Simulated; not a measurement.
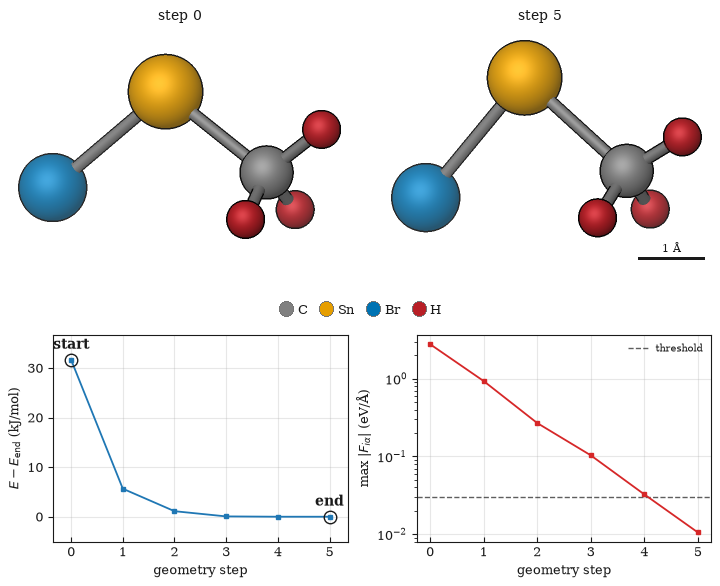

First and last geometry of a relaxation of CH$_{3}$BrSn (coarse preliminary run), with the history of the run. A ball-and-stick model, seen at a tilt.

The start comes from a force field.

The calculation used RKS PBE-D4/def2-SVP. Set-up: force threshold 0.03 eV/Å; at most 200 steps.

Q: Read the history and describe the run.

A: It converged. After 5 geometry steps the energy has fallen by 31.7 kJ/mol. The largest force component goes from 2.8 to 0.011 eV/Å. The Br atom moves most after the best rigid fit: 0.27 Å. By element the largest moves are Br 0.27 Å, Sn 0.21 Å, H 0.13 Å, C 0.03 Å. Near-neighbour distances that change, for instance: C–Sn 2.098 → 2.221 Å, Br–Sn 2.500 → 2.575 Å, C–H 1.183 → 1.109 Å, C–H 1.067 → 1.110 Å. Bond angles that change, for instance: C–Sn–Br 107.5° → 94.1°, Sn–C–H 113.5° → 109.1°, H–C–H 105.8° → 109.6°. The run took of the order of 9 core-seconds on a shared host.
